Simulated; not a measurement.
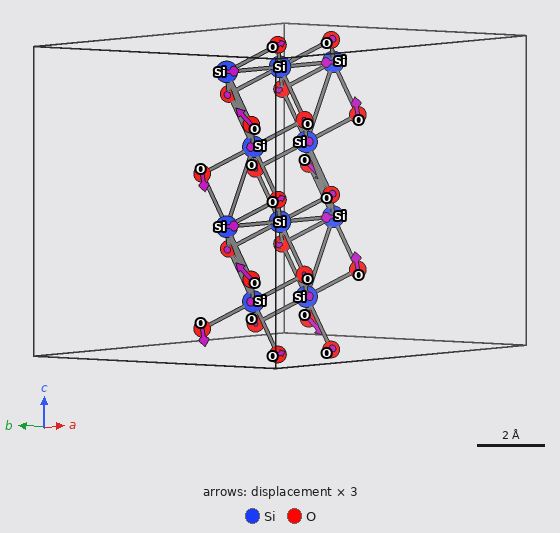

This is a relaxation of a wire of composition SiO₂. The starting structure is drawn; purple arrows show the displacements (the part carried along by the change of the cell is left out), magnified 3 times.

A ball-and-stick model of the 2 repeat of the cell, with the vacuum cut short, seen from a free direction.

Case: armchair ribbon, 5 formula units a period.

These are results of DFT PBEsol, scalar-relativistic, plane waves, PAW, not measurements.

The input:
```yaml
crystal:
  lattice:
    - [14.4, 0.0, 0.0]
    - [0.0, 11.1, 0.0]
    - [0.0, 0.0, 4.6393564469]
  atoms:
    - { symbol: Si, position: [0.5930046421, 0.5, 0.3333333333] }
    - { symbol: Si, position: [0.6860092843, 0.5, 0.8333333333] }
    - { symbol: Si, position: [0.4069953579, 0.5, 0.3333333333] }
    - { symbol: Si, position: [0.5, 0.5, 0.8333333333] }
    - { symbol: Si, position: [0.3139907157, 0.5, 0.8333333333] }
    - { symbol: O, position: [0.6860092843, 0.582205285, 0.1666666667] }
    - { symbol: O, position: [0.5, 0.582205285, 0.1666666667] }
    - { symbol: O, position: [0.5930046421, 0.582205285, 0.6666666667] }
    - { symbol: O, position: [0.3139907157, 0.582205285, 0.1666666667] }
    - { symbol: O, position: [0.4069953579, 0.582205285, 0.6666666667] }
    - { symbol: O, position: [0.5930046421, 0.417794715, 0.0] }
    - { symbol: O, position: [0.6860092843, 0.417794715, 0.5] }
    - { symbol: O, position: [0.4069953579, 0.417794715, 0.0] }
    - { symbol: O, position: [0.5, 0.417794715, 0.5] }
    - { symbol: O, position: [0.3139907157, 0.417794715, 0.5] }
basis:
  ecutwfc: 420
kpoints:
  mp_grid: { grid: [1, 1, 7] }
hamiltonian:
  xc: pbesol
scf:
  occupations: { method: gaussian, width: 0.05 }
output:
  forces: true
  stress: true
  eigenvalues: true
  populations: true
  write_density: true
  write_potential: true
  elf: true
  volumetric_format: npy
relax:
  adjacent_minimum: "off"
  f_tol: 0.02
  max_steps: 45
  cell: { fix: [a, b, alpha, beta, gamma], stress_tol: 0.03 }
```

Command:
```bash
dft run input.yaml --threads 4 --pin off --max-ram 11264MiB --backend cpu --events-out ev --progress --plain --runs-dir out
```

Q: What did the optimiser do to the structure, and how much energy did it gain?

A: The energy falls by 3.283 eV per cell of the calculation in 5 accepted moves (7 points after the start). The largest force component goes from 4.7 to 0.019 eV/Å. The line search rejected the trial step at point 3 of the run, counted from 0. At 1 point the geometry stayed and the basis and grid were re-selected for the new cell (energy shift of 5.0 meV per cell of the calculation at most each time). The largest moves relative to the structure's centre, 0.24 Å, are those of O6, O9, O12 and O15. Largest moves by element: O 0.24 Å, Si 0.21 Å. Along the periodic axis the drawn cell goes c 9.279 → 9.211 Å (−0.7 %). Near-neighbour distances that change, for instance: Si2–Si4 2.679 → 2.464 Å, Si2–O12 1.796 → 1.608 Å, Si1–Si2 2.679 → 2.512 Å, Si1–O14 1.796 → 1.886 Å. Bond angles that change, for instance: Si2–O11–Si4 96.5° → 88.2°, Si1–O11–Si2 96.5° → 90.9°, Si1–O7–Si3 96.5° → 101.6°. Cost: 22 s on 4 threads of Intel(R) Xeon(R) 6975P-C (Granite Rapids) (shared host), peak memory 1.3 GiB.
